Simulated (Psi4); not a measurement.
Single-point calculation of BH₂O

The run: single-point calculation of BH₂O, multiplicity 2, SMILES B[O]. Method and program: CASSCF/cc-pVTZ, ROHF (Psi4 1.11).

The geometry comes from this level: PBE0-D4/def2-TZVP.

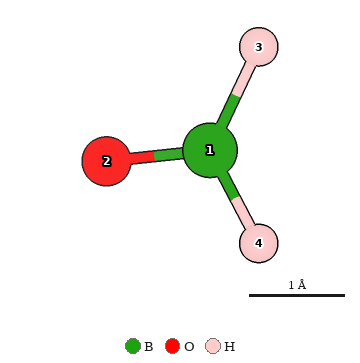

*The structure (ball-and-stick view, seen at a tilt; atoms are numbered from 1 in the order of the input).*

Bond lengths as drawn: B–H 1.21 Å and B–O 1.28 Å.

Key numbers:

| quantity | value |
| --- | --- |
| outcome | converged |
| total energy | −100.758901 hartree |
| SCF energy | −100.732763 hartree |
| CASSCF energy | −100.758901 hartree |
| correlation energy | −0.026138 hartree |
| basis functions | 88 |
| hardware | 1 thread of AMD EPYC 7571, 12 GiB of memory available, shared host |
| wall time | 4.8 s |
| peak memory | 0.21 GiB |

The record of the run, not the program, notes: active space taken by orbital order; may be a local solution.

The input (job.py):
```python
import psi4

psi4.set_memory(1600000000)
psi4.set_num_threads(1)
psi4.core.set_output_file('run.log', False)

mol = psi4.geometry("""
0 2
B     -0.001100    -0.010300    -0.015100
O      1.025300    -0.340800     0.676900
H     -1.052600    -0.587700     0.151600
H      0.083900     0.878500    -0.833600
units angstrom
symmetry c1
""")

options = {'reference': 'rohf', 'puream': True, 'scf_type': 'df', 'restricted_docc': [5], 'active': [5], 'mcscf_type': 'df', 'mcscf_maxiter': 80, 'mcscf_r_convergence': 0.0001, 'mcscf_e_convergence': 1e-06, 'nat_orbs': True, 'maxiter': 150}
psi4.set_options(options)

result, w = psi4.energy("casscf/cc-pVTZ", return_wfn=True)
print(f'casscf/cc-pVTZ energy: {result:.10f} Eh')
```

Command:
```bash
python job.py
```

Log:
```
=> Loading Basis Set <=

    Name: CC-PVTZ
    Role: ORBITAL
    Keyword: BASIS

         ---------------------------------------------------------
                                   SCF
                             ROHF Reference
                        1 Threads,   1525 MiB Core
         ---------------------------------------------------------

  ==> Geometry <==

    Molecular point group: c1
    Full point group: C1

    Geometry (in Angstrom), charge = 0, multiplicity = 2:

       Center              X                  Y                   Z               Mass
    ------------   -----------------  -----------------  -----------------  -----------------
         B           -0.532156672254     0.171347513245    -0.358774196609    11.009305360000
         O            0.494243327746    -0.159152486755     0.333225803391    15.994914619570
         H           -1.583656672254    -0.406052486755    -0.192074196609     1.007825032230
         H           -0.447156672254     1.060147513245    -1.177274196609     1.007825032230

  Running in c1 symmetry.

  Rotational constants: A =      7.58240  B =      1.18840  C =      1.02738 [cm^-1]
  Rotational constants: A = 227314.51332  B =  35627.23288  C =  30799.92896 [MHz]
  Nuclear repulsion =   25.066185915136671

  Charge       = 0
  Multiplicity = 2
  Electrons    = 15
  Nalpha       = 8
  Nbeta        = 7

  ==> Algorithm <==

  SCF Algorithm Type is DF.
  DIIS enabled.
  MOM disabled.
  Fractional occupation disabled.
  Guess Type is SAD.
  Energy threshold   = 1.00e-08
  Density threshold  = 1.00e-08
  Integral threshold = 1.00e-12

  ==> Primary Basis <==

  Basis Set: CC-PVTZ
    Blend: CC-PVTZ
    Number of shells: 32
    Number of basis functions: 88
    Number of Cartesian functions: 100
    Spherical Harmonics?: true
    Max angular momentum: 3

   => Loading Basis Set <=

    Name: (CC-PVTZ AUX)
    Role: JKFIT
    Keyword: DF_BASIS_SCF

  ==> Integral Setup <==

  DFHelper Memory: AOs need 0.015 GiB; user supplied 1.118 GiB.
  SCF_SUBTYPE=INCORE selected. In-core MEM_DF algorithm will be used.
  Using in-core AOs.

  ==> MemDFJK: Density-Fitted J/K Matrices <==

    J tasked:                   Yes
    K tasked:                   Yes
    wK tasked:                   No
    Memory [MiB]:              1144
    Algorithm:                 Core
    Schwarz Cutoff:           1E-12
    Mask sparsity (%):       0.0000
    Fitting Condition:        1E-10

   => Auxiliary Basis Set <=

  Basis Set: (CC-PVTZ AUX)
    Blend: CC-PVTZ-JKFIT
    Number of shells: 70
    Number of basis functions: 218
    Number of Cartesian functions: 262
    Spherical Harmonics?: true
    Max angular momentum: 4

  Minimum eigenvalue in the overlap matrix is 2.2315489497E-03.
  Reciprocal condition number of the overlap matrix is 4.2356267088E-04.
    Using symmetric orthogonalization.

  ==> Pre-Iterations <==

  SCF Guess: Superposition of Atomic Densities via on-the-fly atomic UHF (no occupation information).

   -------------------------
    Irrep   Nso     Nmo
   -------------------------
     A         88      88
   -------------------------
    Total      88      88
   -------------------------

  ==> Iterations <==

                           Total Energy        Delta E     RMS |[F,P]|

   @DF-ROHF iter SAD:   -99.68904139779652   -9.96890e+01   0.00000e+00
   @DF-ROHF iter   1:  -100.57215276107614   -8.83111e-01   4.14170e-03 DIIS
   @DF-ROHF iter   2:  -100.56745173747898    4.70102e-03   5.27994e-03 DIIS
   @DF-ROHF iter   3:  -100.70478109688823   -1.37329e-01   8.81902e-04 DIIS
   @DF-ROHF iter   4:  -100.72102053753331   -1.62394e-02   7.54541e-04 DIIS
   @DF-ROHF iter   5:  -100.73160438967102   -1.05839e-02   2.78166e-04 DIIS
   @DF-ROHF iter   6:  -100.73152333277660    8.10569e-05   2.16077e-04 DIIS
   @DF-ROHF iter   7:  -100.73276084237649   -1.23751e-03   1.14358e-05 DIIS
   @DF-ROHF iter   8:  -100.73276202665920   -1.18428e-06   6.25109e-06 DIIS
   @DF-ROHF iter   9:  -100.73276300703100   -9.80372e-07   1.21113e-06 DIIS
   @DF-ROHF iter  10:  -100.73276302950376   -2.24728e-08   3.98884e-07 DIIS
   @DF-ROHF iter  11:  -100.73276303157728   -2.07352e-09   4.82346e-08 DIIS
   @DF-ROHF iter  12:  -100.73276303160254   -2.52669e-11   2.79366e-08 DIIS
   @DF-ROHF iter  13:  -100.73276303161880   -1.62572e-11   6.82000e-09 DIIS
  Energy and wave function converged.

  ==> Post-Iterations <==

    Orbital Energies [Eh]
    ---------------------

    Doubly Occupied:

       1A    -20.634199     2A     -7.627122     3A     -1.357977
       4A     -0.718473     5A     -0.599518     6A     -0.578347
       7A     -0.542063

    Singly Occupied:

       8A     -0.251393

    Virtual:

       9A      0.108152    10A      0.185650    11A      0.222829
      12A      0.236277    13A      0.279188    14A      0.294769
      15A      0.340574    16A      0.493315    17A      0.505589
      18A      0.567873    19A      0.592422    20A      0.672347
      21A      0.691014    22A      0.761747    23A      0.851568
      24A      0.863829    25A      0.927018    26A      1.089877
      27A      1.099483    28A      1.103154    29A      1.204006
      30A      1.254608    31A      1.320899    32A      1.386099
      33A      1.475941    34A      1.545847    35A      1.637119
      36A      1.696233    37A      1.769406    38A      1.825412
      39A      1.845365    40A      2.044254    41A      2.052468
      42A      2.065407    43A      2.135712    44A      2.218502
      45A      2.222975    46A      2.334908    47A      2.360974
      48A      2.376511    49A      2.642707    50A      2.770129
      51A      2.842503    52A      2.855759    53A      2.928239
      54A      3.119961    55A      3.377268    56A      3.619234
      57A      3.774139    58A      3.873134    59A      3.949478
      60A      4.149469    61A      4.211196    62A      4.232520
      63A      4.233893    64A      4.368201    65A      4.433425
      66A      4.490615    67A      4.528063    68A      4.659939
      69A      4.730480    70A      4.733313    71A      4.946535
      72A      5.045197    73A      5.148352    74A      5.476535
      75A      5.572647    76A      5.642693    77A      5.839056
      78A      5.943227    79A      6.067834    80A      6.156945
      81A      6.581118    82A      6.812127    83A      6.878941
      84A      7.236850    85A      7.316656    86A      7.347081
      87A      8.999877    88A     10.731036

    Final Occupation by Irrep:
              A
    DOCC [     7 ]
    SOCC [     1 ]
    NA   [     8 ]
    NB   [     7 ]

  @DF-ROHF Final Energy:  -100.73276303161880

   => Energetics <=

    Nuclear Repulsion Energy =             25.0661859151366713
    One-Electron Energy =                -186.8631749382562361
    Two-Electron Energy =                  61.0642259915007557
    Total Energy =                       -100.7327630316188163

Computation Completed

Properties will be evaluated at   0.000000,   0.000000,   0.000000 [a0]

Properties computed using the SCF density matrix

 Multipole Moments:

 ------------------------------------------------------------------------------------
     Multipole            Electronic (a.u.)      Nuclear  (a.u.)        Total (a.u.)
 ------------------------------------------------------------------------------------

 L = 1.  Multiply by 2.5417464519 to convert [e a0] to [Debye]
 Dipole X            :          1.1117355           -1.3939566           -0.2822211
 Dipole Y            :         -0.3582363            0.4490229            0.0907866
 Dipole Z            :          0.7497862           -0.9399742           -0.1901880
 Magnitude           :                                                    0.3522250

 ------------------------------------------------------------------------------------

	total time  =          1 seconds =       0.02 minutes
  Constructing Basis Sets for MCSCF...

   => Loading Basis Set <=

    Name: (CC-PVTZ AUX)
    Role: JKFIT
    Keyword: DF_BASIS_SCF

         ---------------------------------------------------------
                Multi-Configurational Self-Consistent Field
                            (a 'D E T C I' module)

         ---------------------------------------------------------

Warning: iopen=0,opentype!=closed. Making iopen=1

   ==> Parameters <==

    EX LEVEL       =        5      H0 BLOCKSIZE  =     1000
    VAL EX LEVEL   =        0      H0 GUESS SIZE =     1000
    H0COUPLINGSIZE =        0      H0 COUPLING   =       NO
    MAXITER        =       12      NUM PRINT     =       20
    NUM ROOTS      =        1      ICORE         =        1
    PRINT LVL      =        1      FCI           =      YES
    R CONV         = 1.00e-07      MIXED         =      YES
    E CONV         = 1.00e-06      MIXED4        =      YES
    R4S            =       NO      REPL OTF      =       NO
    DIAG METHOD    =      SEM      FOLLOW ROOT   =        0
    PRECONDITIONER = DAVIDSON      UPDATE        = DAVIDSON
    S              =   0.5000      Ms0           =       NO
    GUESS VECTOR   =  H0BLOCK      OPENTYPE      = HIGHSPIN
    COLLAPSE SIZE  =        1      HD AVG        = EVANGELISTI
    MAX NUM VECS   =       13      REF SYM       =     AUTO
    IOPEN        =      YES

    EX ALLOW       =  1  1  1  1  1
    STATE AVERAGE  =  0(1.00)

   ==> CI Orbital and Space information <==

   ------------------------------------
               Space    Total     A
   ------------------------------------
                 Nso       88    88
                 Nmo       88    88
               Ndocc        7     7
               Nsocc        1     1
   ------------------------------------
               MCSCF Spaces
   ------------------------------------
         Frozen DOCC        0     0
     Restricted DOCC        5     5
              Active        5     5
     Restricted UOCC       78    78
         Frozen UOCC        0     0
   ------------------------------------

   ==> Setting up CI strings <==

    There are 10 alpha and 10 beta strings
    The CI space requires 100 (1.00E+02) determinants and 1 blocks

   ==> Setting up DF-MCSCF integrals <==

  DFHelper Memory: AOs need 0.015 GiB; user supplied 1.192 GiB.
  SCF_SUBTYPE=INCORE selected. In-core MEM_DF algorithm will be used.
  Using in-core AOs.

  ==> MemDFJK: Density-Fitted J/K Matrices <==

    J tasked:                   Yes
    K tasked:                   Yes
    wK tasked:                   No
    Memory [MiB]:              1220
    Algorithm:                 Core
    Schwarz Cutoff:           1E-12
    Mask sparsity (%):       0.0000
    Fitting Condition:        1E-10

   => Auxiliary Basis Set <=

  Basis Set: (CC-PVTZ AUX)
    Blend: CC-PVTZ-JKFIT
    Number of shells: 70
    Number of basis functions: 218
    Number of Cartesian functions: 262
    Spherical Harmonics?: true
    Max angular momentum: 4

  DFHelper Memory: AOs need 0.015 GiB; user supplied 1.192 GiB.
  SCF_SUBTYPE=INCORE selected. In-core MEM_DF algorithm will be used.
  Using in-core AOs.

   ==> Starting DF-MCSCF iterations <==

           Iter         Total Energy       Delta E   Orb RMS    CI RMS  NCI NORB
   @DF-MCSCF  1:   -100.739398436449   -6.6354e-03  1.16e-03  5.40e-14    1    1  Initial CI
      Warning! Maxstep = 0.76, scaling to 0.50
   @DF-MCSCF  2:   -100.748913875307   -9.5154e-03  2.71e-03  2.65e-07   10    1  TS
   @DF-MCSCF  3:   -100.755312339671   -6.3985e-03  2.01e-03  2.01e-06    9    1  TS
   @DF-MCSCF  4:   -100.757508840079   -2.1965e-03  1.30e-03  5.12e-07    9    1  TS, DIIS
   @DF-MCSCF  5:   -100.758351062182   -8.4222e-04  7.99e-04  1.29e-06    8    1  TS, DIIS
   @DF-MCSCF  6:   -100.758955179721   -6.0412e-04  5.43e-04  3.42e-07    9    1  TS, DIIS
   @DF-MCSCF  7:   -100.759345536154   -3.9036e-04  2.86e-04  2.11e-07    9    1  TS, DIIS
   @DF-MCSCF  8:   -100.759355433955   -9.8978e-06  2.88e-04  6.55e-08    7    1  TS, DIIS
   @DF-MCSCF  9:   -100.758941194561    4.1424e-04  1.31e-04  2.05e-07    9    1  TS, DIIS
   @DF-MCSCF 10:   -100.758892272576    4.8922e-05  5.74e-05  1.14e-07    8    1  TS, DIIS
   @DF-MCSCF 11:   -100.758901510252   -9.2377e-06  4.54e-05  4.82e-08    8    1  TS, DIIS
   @DF-MCSCF 12:   -100.758900960957    5.4930e-07  2.72e-05  3.06e-08    9    1  TS, DIIS

          @DF-MCSCF has converged!

   @DF-MCSCF Final Energy: -100.758900960956638

   Computing CI Natural Orbitals

   ==> Starting CI iterations <==

    H0 Block Eigenvalue = -100.75890096

    Simultaneous Expansion Method (Block Davidson Method)
    Using 1 initial trial vectors

     Iter   Root       Total Energy       Delta E      C RMS

   @CI  0:     0   -100.758900960957   -7.1373E+00   7.4809E-14
    Warning: Norm of correction (root 0) is < 1.0E-13
   @CI  1:     0   -100.758900960957   0.0000E+00   1.2919E-13 c

   ==> Energetics <==

    SCF energy =         -100.732763031618816
    Total MCSCF energy = -100.758900960956638

   ==> MCSCF root 0 information <==

    MCSCF Root 0 energy =  -100.758900960956595

   Active Space Natural occupation numbers:

         A   1.988808         A   1.970830         A   1.004880
         A   0.029241         A   0.006241

   The 20 most important determinants:

    *   1    0.989372  (    0,    0)  6AX 7AX 8AA
    *   2    0.105344  (    2,    3)  6AX 8AA 9AX
    *   3    0.053712  (    2,    2)  6AA 7AB 8AX 9AA
    *   4    0.050472  (    6,    7)  7AX 8AA 10AX
    *   5    0.050207  (    0,    5)  6AA 7AA 8AX 9AB
    *   6   -0.031188  (    1,    1)  6AX 7AA 8AB 9AA
    *   7    0.022915  (    4,    7)  6AA 7AX 10AX
    *   8   -0.015625  (    2,    0)  6AX 7AB 8AA 9AA
    *   9   -0.015562  (    0,    3)  6AX 7AA 8AA 9AB
    *  10    0.005421  (    9,    9)  8AA 9AX 10AX
    *  11    0.005136  (    3,    4)  7AX 8AA 9AX
    *  12    0.003505  (    3,    1)  6AB 7AA 8AX 9AA
    *  13   -0.003247  (    1,    4)  6AA 7AX 9AX
    *  14    0.002594  (    2,    5)  6AA 8AX 9AX
    *  15   -0.002241  (    7,    9)  6AA 9AX 10AX
    *  16   -0.001866  (    9,    7)  7AB 8AA 9AA 10AX
    *  17   -0.001663  (    8,    8)  7AA 8AB 9AA 10AX
    *  18    0.001393  (    7,    7)  6AA 7AB 9AA 10AX
    *  19   -0.001302  (    4,    3)  6AX 7AA 9AB 10AA
    *  20   -0.001173  (    4,    2)  6AA 7AX 8AB 10AA

Properties will be evaluated at   0.000000,   0.000000,   0.000000 [a0]

Properties computed using the CASSCF density matrix

 Multipole Moments:

 ------------------------------------------------------------------------------------
     Multipole            Electronic (a.u.)      Nuclear  (a.u.)        Total (a.u.)
 ------------------------------------------------------------------------------------

 L = 1.  Multiply by 2.5417464519 to convert [e a0] to [Debye]
 Dipole X            :          1.1294943           -1.3939566           -0.2644623
 Dipole Y            :         -0.3652025            0.4490229            0.0838204
 Dipole Z            :          0.7629519           -0.9399742           -0.1770224
 Magnitude           :                                                    0.3290944

 ------------------------------------------------------------------------------------
```
